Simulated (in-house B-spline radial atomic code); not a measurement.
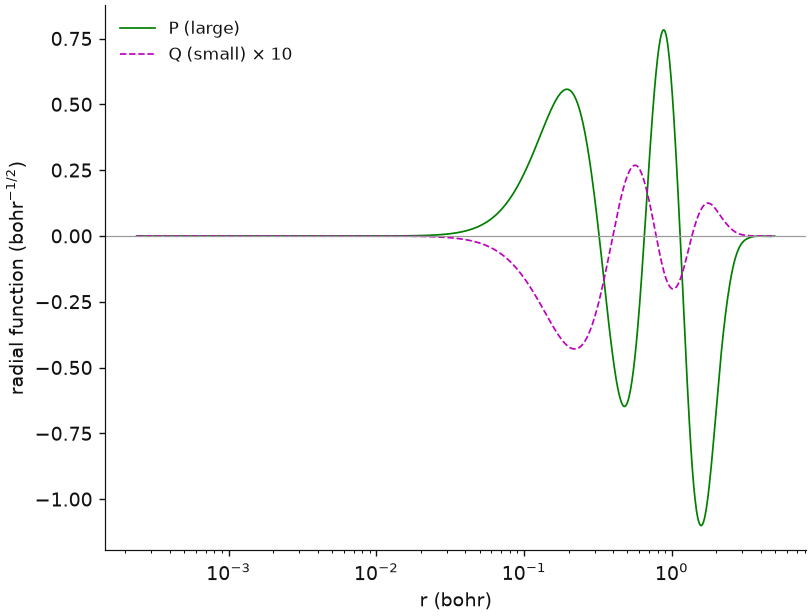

System: the polonium ion Po⁴³⁺, configuration [Ar] 3d10 4s2 4p5 4d5 7f1 (open shells shared over both j by 2j + 1). The calculation used an in-house B-spline radial code at this level: Dirac-Hartree-Fock, average of configuration, Fermi nucleus, basis-set limit.

```
Z = 84
electrons = 41.0
configuration = [Ar] 3d10 4s2 4p5 4d5 7f1
hamiltonian = dirac
method = hf
spin_polarised = False
nucleus = fermi
rms_radius = 5.5628
mass_number = 209
atomic_mass = 208.982430361
speed_of_light = 137.035999084
```

The plot shows the large and small radial components of one occupied spinor.

Q: Which spinor (n, l, j) is it?

Answer: It is 7f7/2. The spinor has κ = −4: the large component has l = 3 and 3 radial nodes (r = 0.322, 0.651 and 1.14 bohr), the small one has l = 4. The small component carries 0.064 % of the norm; ⟨r⟩ = 1.42 bohr and the eigenvalue is −578.7 eV. The nodes of P give n − l − 1 and its extent picks the shell; Q has as many nodes as P for κ < 0 and one more for κ > 0.

The run behind this took 0.6 s (wall time) on one thread (processor not recorded).
